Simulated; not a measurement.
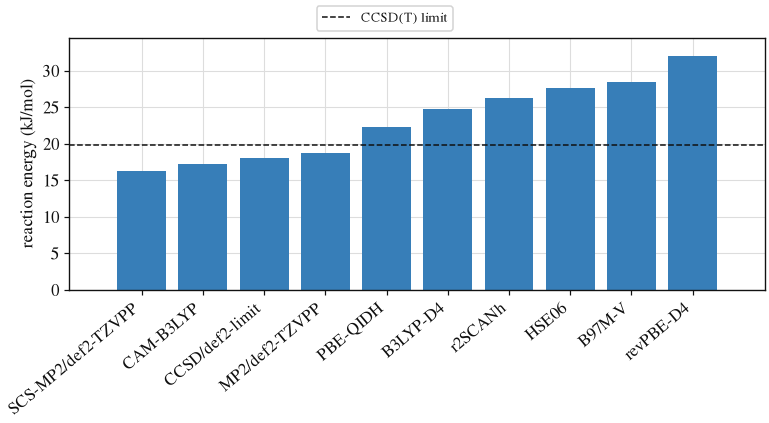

Electronic reaction energy of CH₄F₂GeS (C[S][GeH]([F])[F]) + CH₅N (CN) → CH₅F₂GeN (C[NH][GeH]([F])[F]) + CH₄S (CS) (SMILES in brackets) at several levels (functionals in def2-TZVPP unless a basis is named), isolated molecules at PBE0-D4 triple-zeta geometries, minima by their frequencies, no zero-point or thermal terms. The line is frozen-core CCSD(T) at the basis limit (MP2 extrapolated from triple and quadruple zeta, plus CCSD(T) less MP2 in a smaller set). PBE-QIDH holds a correlation term that converges slowly with the basis, so part of the distance to the limit is basis error. No dispersion term is added to CAM-B3LYP, PBE-QIDH, r2SCANh and HSE06. The distance of SCS-MP2/def2-TZVPP and MP2/def2-TZVPP to the limit includes basis error.

### What do zero-point energy and temperature add?

Zero-point change −7.3 kJ/mol; at 298.15 K and 1 bar the CCSD(T) limit plus thermal terms gives an enthalpy of reaction of 12.1 and a free energy of 13.2 kJ/mol (harmonic PBE0-D4 modes, ideal gas).

### What range do the values span, the line included?

From 16.3 kJ/mol (SCS-MP2/def2-TZVPP) to 32.0 kJ/mol (revPBE-D4).

Caveats: no scalar relativity up to krypton; outer-core shells are correlated without core-valence functions, which makes the correlated values less sure; one conformer of each flexible molecule.
